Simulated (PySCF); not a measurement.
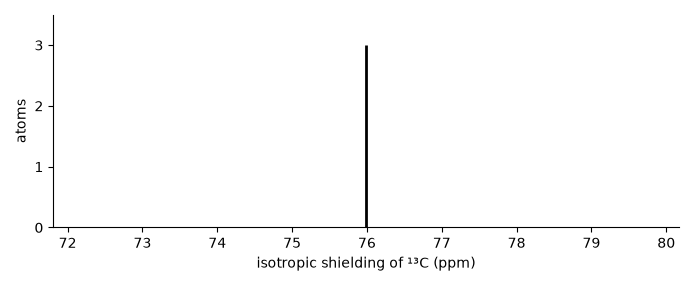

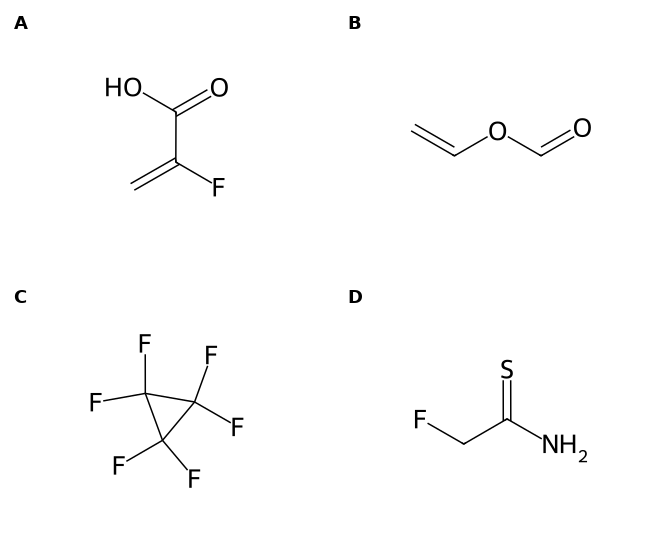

The sticks are computed shieldings of one of the molecules, for one fixed geometry (PBE0-D3(BJ)/def2-SVP) with near-equal lines merged to their mean. Low shielding means a high chemical shift. Method: GIAO B97-2/pcSseg-2 NMR shielding, non-relativistic, gas phase (PySCF 2.14.0).

**Match the spectrum to a structure.**

C, `FC1(F)C(F)(F)C1(F)F`. Its 3 C atoms give lines at 76.0 (3 atoms) ppm.

Cost: 4 timed runs behind this (B97-2/pcSseg-2 NMR shielding; inputs of 9 atoms) needed 22 to 49 s of wall time each, on one thread (processor not recorded).
